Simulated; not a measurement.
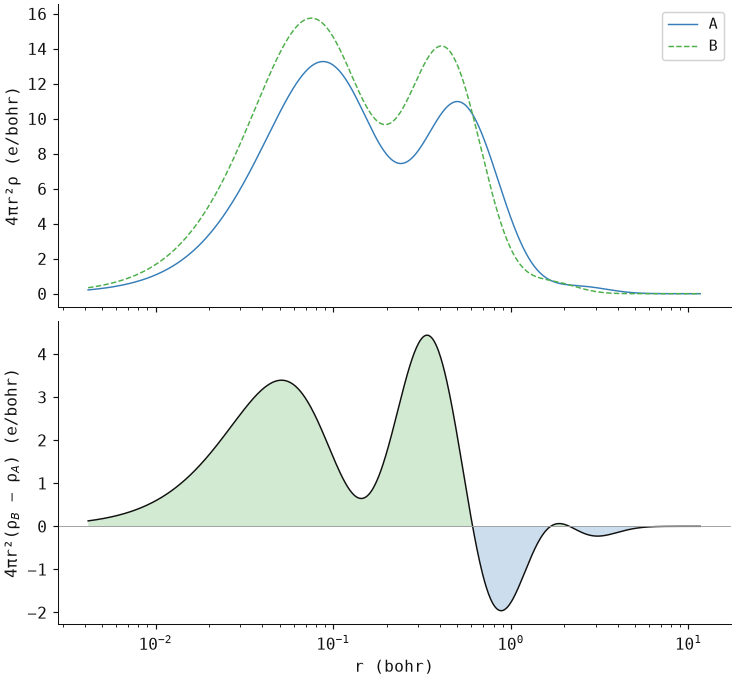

Two nuclei with the same 11 electrons, [Ne] 3s1 (high spin), were computed: Mg⁺; Si³⁺. Theory: non-relativistic Kohn-Sham, exchange-only LDA, spin-polarised, spherical densities, point nucleus (computed with the in-house radial solver).

The plot shows both radial densities and the radial density of run B less that of run A; on the logarithmic r axis, areas aren't charges.

Assign A and B and describe the change of the density.

Answer. A is Mg⁺; B is Si³⁺. B holds 1.5 electrons more than A where the difference is positive (most at r = 0.34 bohr) and 1.5 electrons fewer where it is negative (most at r = 0.89 bohr), with no net change. The larger nuclear charge draws every shell in.

Of two timed runs behind this, the shorter took 2.1 s of wall time and the longer 3 s, on one thread (processor not recorded).
